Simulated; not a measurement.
# Sb$_{2}$PdN$_{4}$: what the fields show

```yaml
crystal:
  lattice:
    - [5.99398, 0.00000, 0.00000]
    - [0.00000, 5.99398, 0.00000]
    - [0.00000, 0.00000, 6.09155]
  atoms:
    - { symbol: Sb, position: [0.00000, 0.50000, 0.00000] }
    - { symbol: Sb, position: [0.50000, 0.00000, 0.50000] }
    - { symbol: Sb, position: [0.50000, 0.00000, 0.00000] }
    - { symbol: Sb, position: [0.00000, 0.50000, 0.50000] }
    - { symbol: Pd, position: [0.00000, 0.00000, 0.00000] }
    - { symbol: Pd, position: [0.50000, 0.50000, 0.50000] }
    - { symbol: N, position: [0.22821, 0.77179, 0.00000] }
    - { symbol: N, position: [0.72821, 0.27179, 0.50000] }
    - { symbol: N, position: [0.22821, 0.22821, 0.00000] }
    - { symbol: N, position: [0.72821, 0.72821, 0.50000] }
    - { symbol: N, position: [0.77179, 0.22821, 0.00000] }
    - { symbol: N, position: [0.27179, 0.72821, 0.50000] }
    - { symbol: N, position: [0.27179, 0.27179, 0.50000] }
    - { symbol: N, position: [0.77179, 0.77179, 0.00000] }
```

Space group I4/mmm; a cell that goes back to a database of computed crystals (as listed there, or changed since), not necessarily the ambient phase; started from the Li2WS4-121 prototype, which need not be the ambient phase.

The calculation used an electronic-structure code, DFT, r2SCAN+rVV10, plane waves, PAW.

The density is the valence pseudo-density of a PAW calculation; it isn't the true density close to the nuclei.

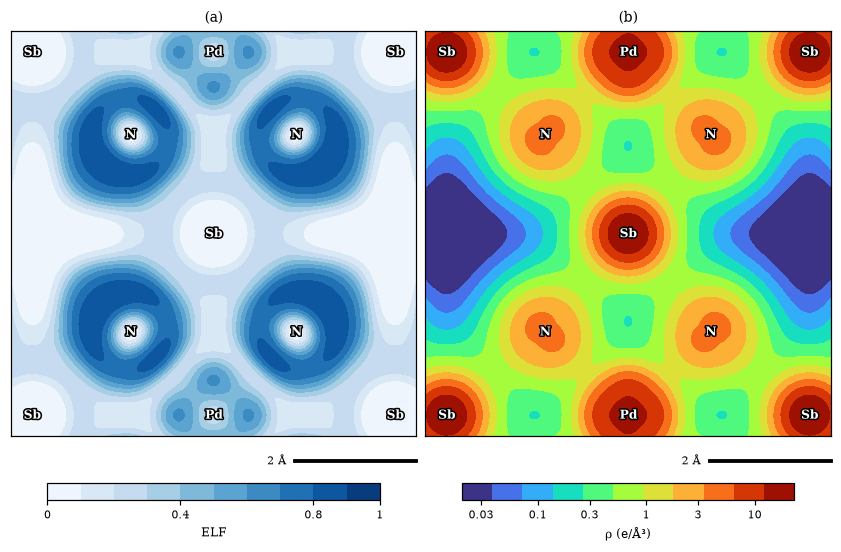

Figure 1. (a) electron localisation function; (b) valence charge density (pseudo) on the (001) plane of the conventional cell.

> Describe what can be read from this map.

The section cuts through Sb, Pd and N sites. Pd–N (1.93 Å): ρ is about 1 e/Å³ halfway; the ELF peaks at about 0.85 in the valence shell of N, 0.6 Å from its nucleus, and is about 0.25 at the midpoint. Sb–N (2.13 Å): the density is about 0.66 e/Å³ at the midpoint; the ELF peaks at about 0.80 in the valence shell of N, 0.6 Å from its nucleus, and is about 0.35 at the midpoint. Between the atoms the lowest density in this plane is 0.008 e/Å³. The features right at Pd lie inside the PAW spheres, where the map follows smoothed inner orbitals and isn't to be read closely.

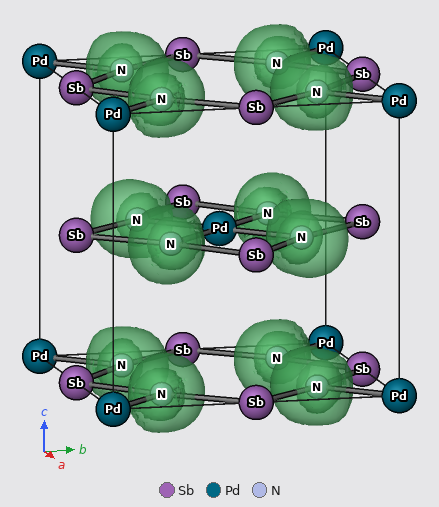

Figure 2. Isosurface of the ELF at 0.75 (green), seen at an oblique angle. Core shells and regions of very low density are left out. Sticks mark near contacts.

> What do the ELF domains correspond to?

The ELF exceeds this value in eight regions wrapped around N (the valence shell of each), counted in one cell of 14 atoms. Regions shared between cells count once.

Run time: the r2SCAN+rVV10 single point behind this (7 atoms in its input) took 11 s (wall time) on 4 threads of Arm Neoverse V2, with a peak memory of 0.99 GiB. Launch command: `dft run input.yaml --threads 4 --pin off --max-ram 4608MiB --backend cpu --events-out ev --progress --plain --runs-dir out`. The host was shared, so the time is rough. The program was a development build.
